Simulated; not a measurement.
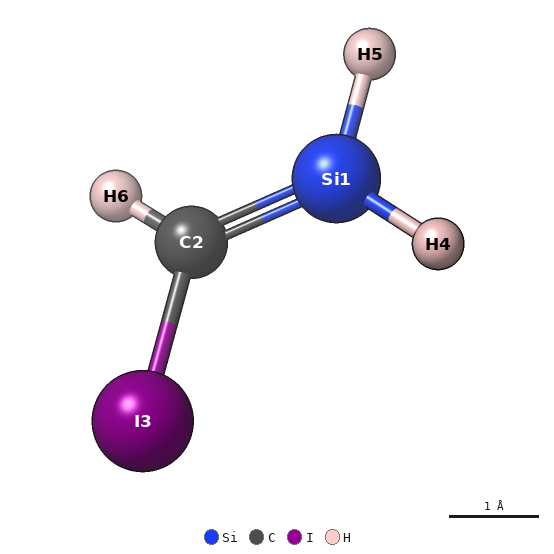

Source: calculation with the program.

Orthographic view. Depth is shown by fading: the farther an atom, the more it takes the colour of the background. Geometry: atoms displaced at random (about 0.015 Å) from a stationary point of GFN2-xTB.

Give the geometry as a Z-matrix, atoms in numerical order, with these reference atoms: 2 to 1; 3 to 2, 1; 4 to 1, 2, 3; 5 to 1, 4, 2; 6 to 2, 1, 4.

```
Si 
C    1   1.829
I    2   2.212   1   122.2
H    1   1.533   2   124.5   3     4.1
H    1   1.538   4   113.5   2  -176.2
H    2   1.122   1   125.6   4   180.0
```

Time and hardware: the CCSD(T)/def2-TZVPP run behind this (6 atoms in its input) needed 78 s of wall time on 4 threads (processor not recorded). The program was a development build.
